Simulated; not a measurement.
**SnTe (SMILES [Sn][Te]): the vertical electron affinity, rung by rung**

The species is SnTe (2 atoms), meant as a singlet with charge 0. SMILES: `[Sn][Te]`. Geometry: a GFN2-xTB relaxation, a rough one for these elements and not checked as a minimum.

```
atom   x (Å)   y (Å)   z (Å)
  Sn  0.0000  0.0000  0.0000
  Te  0.0000  0.0000  2.5368
```

Each level gives the vertical electron affinity (to the doublet anion) (eV). The values are calculated.

The electron affinity is E(neutral) − E(anion): positive where the electron is bound.

```csv
level,kind,program,value (eV),less FCI/STO-3G,CPU time (all runs)
HF/STO-3G,Hartree–Fock,unnamed code,-3.48,+0.97,2.9 s
PBE/STO-3G,GGA,unnamed code,-3.26,+1.19,3.1 s
r2SCAN/STO-3G,meta-GGA,unnamed code,-3.16,+1.29,9 s
PBE0/STO-3G,global hybrid,unnamed code,-3.04,+1.41,3.8 s
CAM-B3LYP/STO-3G,range-separated hybrid,unnamed code,-2.96,+1.49,3.7 s
wB97M-V/STO-3G,range-separated hybrid,unnamed code,-3.16,+1.29,22 s
B2PLYP/STO-3G,double hybrid,unnamed code,-3.66,+0.79,4 s
CCSD(T)/STO-3G,coupled cluster or CI,unnamed code,-4.44,+0.01,4.7 s
FCI/STO-3G,exact in the basis,unnamed code,-4.45,0.00,5.5 s
```

FCI/STO-3G is exact within its basis and frozen core, so for wave-function methods in that basis the difference is their error; functionals converge differently with the basis, so for them it is only a difference. All-electron rows without a relativistic Hamiltonian named are non-relativistic. Spin-orbit coupling, which can split open shells on such heavy atoms by tenths of an eV, is left out. The values span -4.45 to -2.96 eV. All rows use very small basis sets, so none should be taken for the real molecule's value. In the correlated wave-function rows the outer d shell of Sn, Te is correlated, in sets not made for it. Negative values mean that the anion is unbound at that level; they are set by how diffuse the basis is and aren't properties of the molecule, whose anion may well be bound. In so small a basis fixed costs decide the times, and correlated methods can beat functionals. Times are those of the runs behind each value, whatever else they computed, on shared processors: orders of magnitude only.

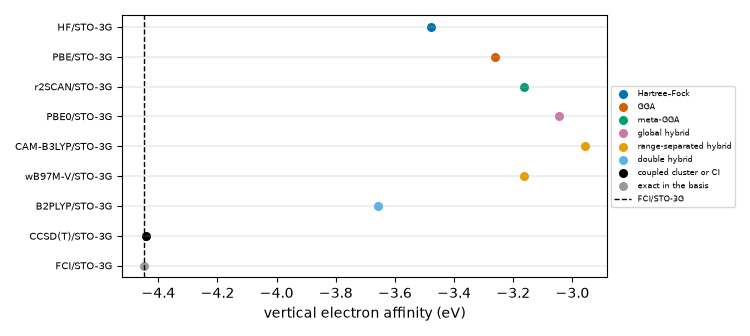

The values of the table, level by level.

Hardware used for the timed runs behind this: one thread of AMD EPYC 9R45 (Zen 5). The hosts were shared with other jobs. The program was a development build.
